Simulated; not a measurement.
OF: frequency calculation

- system: OF (Oxygen monofluoride), multiplicity 2, SMILES [O]F
- method: B3LYP/def2-TZVP, UKS, dispersion D4

The geometry was optimised with B3LYP-D4/def2-TZVP. Figures and captions count atoms from 1; the log counts them from 0 in places.

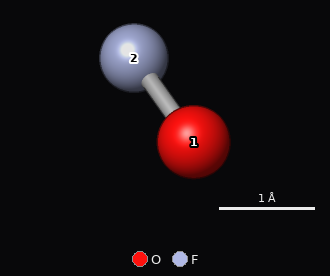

Fig. 1: The structure (ball-and-stick view, seen at an oblique angle; atoms are numbered from 1 in the order of the input). Bond lengths as drawn: F–O 1.35 Å.

Input file
```yaml
crystal:
  periodic: [false, false, false]
  atoms:
    - symbol: O
      position_ang: [0.000000, -0.000000, -0.025258]
    - symbol: F
      position_ang: [-0.000000, 0.000000, 1.323708]
basis:
  gaussian: {orbitals: def2-TZVP}
magnetization: {spin_polarized: true, initial_magnetization: 1}
phonons: {temperatures: {t_min: 298.15, t_max: 298.15, t_step: 1}}
hamiltonian: {xc: {name: B3LYP}, dispersion: d4}
```

Launched with:
```bash
dft run in.yaml --threads 1 --pin off --max-ram 3480MiB --events-out events.jsonl --progress --plain --runs-dir runs
```

Output
```
Functional definition: B3LYP
  name "B3LYP"
  parameter a0 = 0.2
  parameter ax = 0.72
  parameter ac = 0.81
  exchange = (1 - a0 - ax)*slater_x + ax*b88_x + a0*exact_x
  correlation = (1 - ac)*vwn_rpa_c + ac*lyp_c
307 factors; their error is unknown
mean field evaluation 1: about -4760.0418 eV, gradient 1.4e1 eV
mean field evaluation 2: about -4759.1002 eV, gradient 2.3e1 eV
mean field evaluation 4: about -4760.7432 eV, gradient 1.4e0 eV
mean field evaluation 8: about -4760.7651 eV, gradient 1.7e-1 eV
mean field evaluation 16: about -4760.7652 eV, gradient 5.8e-6 eV
mean field -4760.76521247 eV, -174.9548945957 hartree, gradient 5.8e-6 eV, S^2 0.753207; 0 other end points of the search recorded, 0 dependent functions left out
the calculation of the forces begins
reference -4760.76532601 eV, -174.9548987683 hartree; 9, 8 occupied and 53, 54 virtual orbitals, 307 factors
these checks for a lower state are left out or cut short: stability, starts, cluster_reference, orbital_swaps, neighbouring_geometries, increment
307 factors; their error is unknown
mean field -4760.76521247 eV, -174.9548945957 hartree, gradient 1.6e-6 eV, S^2 0.753207; 0 other end points of the search recorded, 0 dependent functions left out
the calculation of the forces begins
reference -4760.76532601 eV, -174.9548987683 hartree; 9, 8 occupied and 53, 54 virtual orbitals, 307 factors
these checks for a lower state are left out or cut short: stability, starts, cluster_reference, orbital_swaps, neighbouring_geometries, increment
307 factors; their error is unknown
mean field evaluation 32: about -4760.7652 eV, gradient 1.6e-6 eV
mean field -4760.76521247 eV, -174.9548945957 hartree, gradient 1.6e-6 eV, S^2 0.753207; 0 other end points of the search recorded, 0 dependent functions left out
the calculation of the forces begins
reference -4760.76532601 eV, -174.9548987683 hartree; 9, 8 occupied and 53, 54 virtual orbitals, 307 factors
these checks for a lower state are left out or cut short: stability, starts, cluster_reference, orbital_swaps, neighbouring_geometries, increment
307 factors; their error is unknown
mean field -4760.76521247 eV, -174.9548945957 hartree, gradient 1.6e-6 eV, S^2 0.753207; 0 other end points of the search recorded, 0 dependent functions left out
the calculation of the forces begins
reference -4760.76532601 eV, -174.9548987683 hartree; 9, 8 occupied and 53, 54 virtual orbitals, 307 factors
these checks for a lower state are left out or cut short: stability, starts, cluster_reference, orbital_swaps, neighbouring_geometries, increment
307 factors; their error is unknown
mean field -4760.76521247 eV, -174.9548945957 hartree, gradient 1.6e-6 eV, S^2 0.753207; 0 other end points of the search recorded, 0 dependent functions left out
the calculation of the forces begins
reference -4760.76532601 eV, -174.9548987683 hartree; 9, 8 occupied and 53, 54 virtual orbitals, 307 factors
these checks for a lower state are left out or cut short: stability, starts, cluster_reference, orbital_swaps, neighbouring_geometries, increment
307 factors; their error is unknown
mean field -4760.76508687 eV, -174.9548899799 hartree, gradient 1.6e-6 eV, S^2 0.753195; 0 other end points of the search recorded, 0 dependent functions left out
the calculation of the forces begins
reference -4760.76520043 eV, -174.9548941533 hartree; 9, 8 occupied and 53, 54 virtual orbitals, 307 factors
these checks for a lower state are left out or cut short: stability, starts, cluster_reference, orbital_swaps, neighbouring_geometries, increment
307 factors; their error is unknown
mean field evaluation 64: about -4760.7651 eV, gradient 1.6e-6 eV
mean field -4760.76508963 eV, -174.9548900815 hartree, gradient 1.6e-6 eV, S^2 0.753219; 0 other end points of the search recorded, 0 dependent functions left out
the calculation of the forces begins
reference -4760.76520315 eV, -174.9548942533 hartree; 9, 8 occupied and 53, 54 virtual orbitals, 307 factors
these checks for a lower state are left out or cut short: stability, starts, cluster_reference, orbital_swaps, neighbouring_geometries, increment
307 factors; their error is unknown
mean field -4760.76521247 eV, -174.9548945957 hartree, gradient 1.6e-6 eV, S^2 0.753207; 0 other end points of the search recorded, 0 dependent functions left out
the calculation of the forces begins
reference -4760.76532601 eV, -174.9548987683 hartree; 9, 8 occupied and 53, 54 virtual orbitals, 307 factors
these checks for a lower state are left out or cut short: stability, starts, cluster_reference, orbital_swaps, neighbouring_geometries, increment
307 factors; their error is unknown
mean field -4760.76521247 eV, -174.9548945957 hartree, gradient 1.6e-6 eV, S^2 0.753207; 0 other end points of the search recorded, 0 dependent functions left out
the calculation of the forces begins
reference -4760.76532601 eV, -174.9548987683 hartree; 9, 8 occupied and 53, 54 virtual orbitals, 307 factors
these checks for a lower state are left out or cut short: stability, starts, cluster_reference, orbital_swaps, neighbouring_geometries, increment
307 factors; their error is unknown
mean field -4760.76521247 eV, -174.9548945957 hartree, gradient 1.6e-6 eV, S^2 0.753207; 0 other end points of the search recorded, 0 dependent functions left out
the calculation of the forces begins
reference -4760.76532601 eV, -174.9548987683 hartree; 9, 8 occupied and 53, 54 virtual orbitals, 307 factors
these checks for a lower state are left out or cut short: stability, starts, cluster_reference, orbital_swaps, neighbouring_geometries, increment
307 factors; their error is unknown
mean field evaluation 96: about -4760.7652 eV, gradient 1.6e-6 eV
mean field -4760.76521247 eV, -174.9548945957 hartree, gradient 1.6e-6 eV, S^2 0.753207; 0 other end points of the search recorded, 0 dependent functions left out
the calculation of the forces begins
reference -4760.76532601 eV, -174.9548987683 hartree; 9, 8 occupied and 53, 54 virtual orbitals, 307 factors
these checks for a lower state are left out or cut short: stability, starts, cluster_reference, orbital_swaps, neighbouring_geometries, increment
307 factors; their error is unknown
mean field -4760.76508963 eV, -174.9548900815 hartree, gradient 1.6e-6 eV, S^2 0.753219; 0 other end points of the search recorded, 0 dependent functions left out
the calculation of the forces begins
reference -4760.76520315 eV, -174.9548942533 hartree; 9, 8 occupied and 53, 54 virtual orbitals, 307 factors
these checks for a lower state are left out or cut short: stability, starts, cluster_reference, orbital_swaps, neighbouring_geometries, increment
307 factors; their error is unknown
mean field -4760.76508687 eV, -174.9548899799 hartree, gradient 1.6e-6 eV, S^2 0.753195; 0 other end points of the search recorded, 0 dependent functions left out
the calculation of the forces begins
reference -4760.76520043 eV, -174.9548941533 hartree; 9, 8 occupied and 53, 54 virtual orbitals, 307 factors
Total energy: -4760.77532378 eV, -174.9552661797 hartree
Atom 0 at     0.000000     0.000000    -0.025258 Å, force    -0.000000    -0.000000    -0.000196 eV/Å
Atom 1 at     0.000000     0.000000     1.323708 Å, force     0.000000     0.000000     0.000196 eV/Å
Dipole moment:     0.000000     0.000000     0.005768 e Å
Vibrations: 1115.63 cm⁻¹, zero-point energy 0.069160 eV
```

Key numbers

- outcome: converged
- total energy: −174.955266 hartree
- SCF energy: −174.954899 hartree
- dispersion energy: −0.000367 hartree
- basis functions: 62
- largest force: 0.000 eV/Å
- ⟨S²⟩: 0.753
- zero-point energy: 0.002542 hartree
- dipole moment: 0.03 D
- wavenumbers, lowest and highest: 1116 cm⁻¹
- hardware: 1 thread of Arm Neoverse V1, 24 GiB of memory available, shared host
- wall time: 7.5 s
- peak memory: 0.097 GiB

Notes on the run: dispersion at fixed coordination numbers.
